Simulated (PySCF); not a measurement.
## NMR shielding calculation, with input and output: GeBSiH$_{7}$O$_{2}$

- system: GeBSiH$_{7}$O$_{2}$
- method: GIAO PBE0/pcSseg-1 NMR shielding, non-relativistic, gas phase (PySCF 2.14.0)

The geometry comes from this level: GFN2-xTB, MD frame at 250 fs, 600 K. It belongs to a series of runs on one base structure; here: MD frame at 250 fs, 600 K. Figures and captions count atoms from 1; the log counts them from 0 in places.

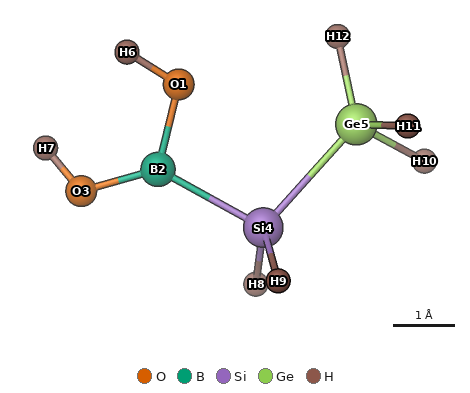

**Figure 1.** The structure (ball-and-stick view, seen on its broad side; atoms are numbered from 1 in the order of the input). Sticks mark near contacts. Bond lengths as drawn: B–O 1.33 to 1.45 Å, B–Si 1.99 Å, Ge–H 1.52 to 1.59 Å, Ge–Si 2.30 Å, H–O 0.93 to 1.02 Å and H–Si 1.50 to 1.63 Å.

### The input
```
{"job": {"kind": "nmr", "xc": "PBE0", "basis": "pcSseg-1", "pop": false}, "charge": 0, "multiplicity": 1}
O     -1.114300     0.583400     1.969600
B     -1.892400     0.421400     0.751400
O     -3.214200     0.510700     0.795400
Si    -0.544700     0.037400    -0.661400
Ge     1.445300     0.503600     0.387200
H     -1.745300     0.583800     2.769100
H     -3.553900     0.837000     1.602500
H     -1.020800     0.947200    -1.752200
H     -0.518700    -1.491600    -1.231600
H      2.266100     1.250700    -0.753800
H      2.309400    -0.762300     0.388300
H      1.596200     1.157200     1.746100
```

The first line tells a small driver script what to run in PySCF; the rest is the geometry in Å.

Machine: 1 CPU thread, shared host.

Launch command:
```bash
OMP_NUM_THREADS=1 python <driver script> task.json out
```

### Log
```
coarse grid: 46672 points
cycle   1  E = -2545.0740203844  dE = -3.090e-01  |g| = 1.170e+00  |ddm| = 3.142e+00
cycle   2  E = -2544.9299427164  dE =  1.441e-01  |g| = 1.439e+00  |ddm| = 1.517e+00
cycle   3  E = -2545.2278939751  dE = -2.980e-01  |g| = 1.892e-01  |ddm| = 1.010e+00
cycle   4  E = -2545.2333004085  dE = -5.406e-03  |g| = 7.238e-02  |ddm| = 1.333e-01
cycle   5  E = -2545.2339855630  dE = -6.852e-04  |g| = 1.987e-02  |ddm| = 5.286e-02
cycle   6  E = -2545.2340540524  dE = -6.849e-05  |g| = 4.714e-03  |ddm| = 1.379e-02
cycle   7  E = -2545.2340572240  dE = -3.172e-06  |g| = 6.395e-04  |ddm| = 3.525e-03
final grid: 96192 points
cycle   8  E = -2545.2340387934  dE = -2.474e-08  |g| = 7.471e-04  |ddm| = 1.886e-03
cycle   9  E = -2545.2340387410  dE =  5.242e-08  |g| = 9.984e-04  |ddm| = 1.221e-03
cycle  10  E = -2545.2340388837  dE = -1.427e-07  |g| = 9.632e-05  |ddm| = 6.100e-04
cycle  11  E = -2545.2340388857  dE = -1.931e-09  |g| = 2.739e-05  |ddm| = 9.672e-05
cycle  12  E = -2545.2340388858  dE = -1.064e-10  |g| = 4.095e-06  |ddm| = 1.719e-05
```

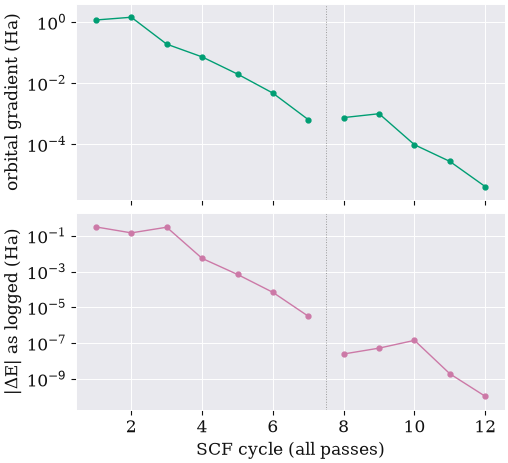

**Figure 2.** Convergence of the self-consistent field: orbital gradient and size of the energy change against the SCF cycle. The dotted line marks the change from a coarse to the final integration grid. The first 7 cycles use a coarse grid, the final grid takes over at cycle 8, and the field converges after 12 cycles in all.

```
converged SCF energy = -2545.2340388858

GIAO shielding tensors (ppm)
atom      isotropic    diamagn.    paramagn.     s11        s22        s33       span
  0 O      126.947     390.476    -263.529     24.471    154.021    202.348    177.877
  1 B       65.072     203.282    -138.209     34.396     66.416     94.406     60.010
  2 O      194.156     383.406    -189.250     83.471    237.716    261.280    177.810
  3 Si     448.144     879.946    -431.802    406.900    430.986    506.545     99.645
  4 Ge    1706.475    2757.828   -1051.353   1593.827   1720.898   1804.701    210.874
  5 H       27.112      29.426      -2.314     22.906     23.377     35.052     12.146
  6 H       28.148      31.052      -2.905     23.254     23.917     37.272     14.018
  7 H       27.500      27.792      -0.292     23.850     25.533     33.116      9.266
  8 H       25.881      25.975      -0.094     22.337     23.876     31.431      9.093
  9 H       27.231      27.977      -0.746     20.881     22.599     38.213     17.332
 10 H       27.936      29.289      -1.353     21.531     22.745     39.532     18.001
 11 H       27.584      28.923      -1.339     20.299     23.568     38.884     18.585
```

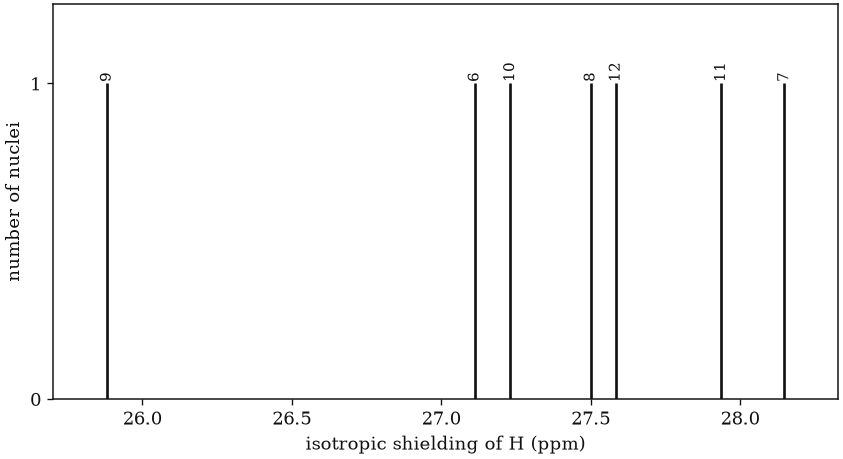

**Figure 3.** Isotropic shieldings of the hydrogen nuclei in this fixed geometry, labelled by atom number; shielding grows to the right, so chemical shift grows to the left. The least shielded is H9 (25.9 ppm), the most shielded H7 (28.1 ppm).

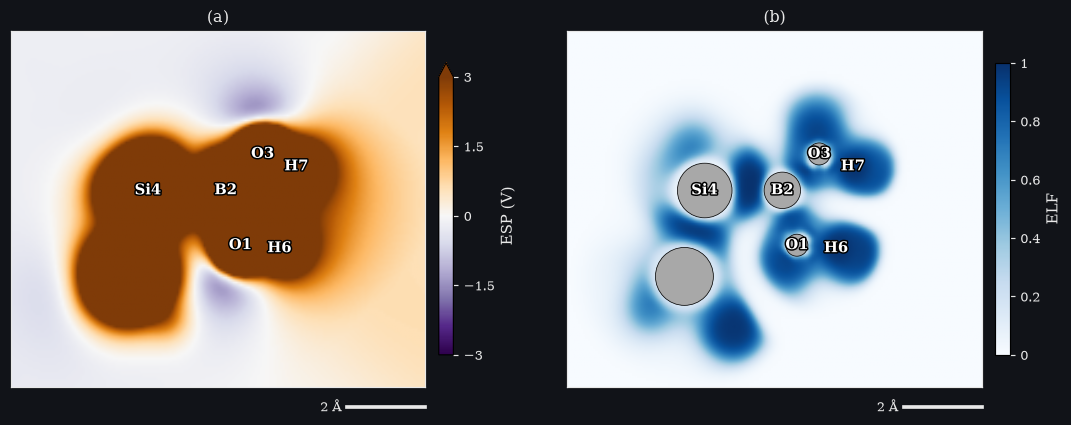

**Figure 4.** (a) molecular electrostatic potential; (b) ELF on the plane of atoms O1, B2 and O3. Grey discs, where drawn, cover atomic cores. The section cuts through O, B, Si and H sites. Si–B (1.99 Å): the ELF peaks at about 1 between the atoms (localised, shared-pair bonding). O–H (0.93 Å): the ELF climbs to about 1 towards the hydrogen, as it does in any bond to H (a covalent bond by its length).

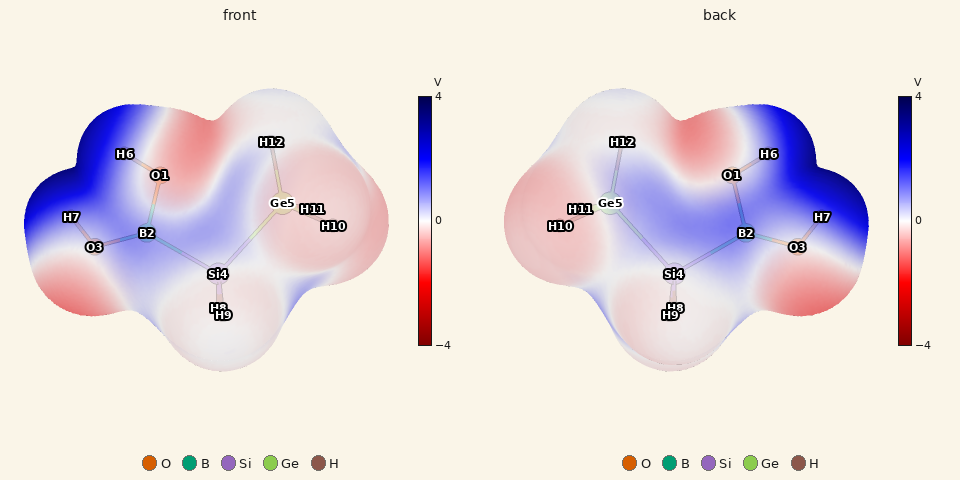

**Figure 5.** The electrostatic potential painted on the density surface at 0.002 e/bohr³, seen at a tilt and from behind; red is negative and blue positive. Its dipole moment is 3.80 D.

### Results in brief

```csv
quantity,value
outcome,converged
total energy,−2545.234039 hartree
HOMO,−7.82 eV
LUMO,−0.66 eV
dipole moment,3.80 D
"isotropic shielding, O",126.9 to 194.2 ppm
"isotropic shielding, B",65.1 ppm
"isotropic shielding, Si",448.1 ppm
"isotropic shielding, Ge",1706.5 ppm
"isotropic shielding, H",25.9 to 28.1 ppm
wall time,58 s
peak memory,0.69 GiB
```

### Remarks

Spin–orbit coupling is left out, which matters for the heavy atoms.

Hardware used: one thread of Intel Xeon at 2.5 GHz. The machine was shared with other jobs.
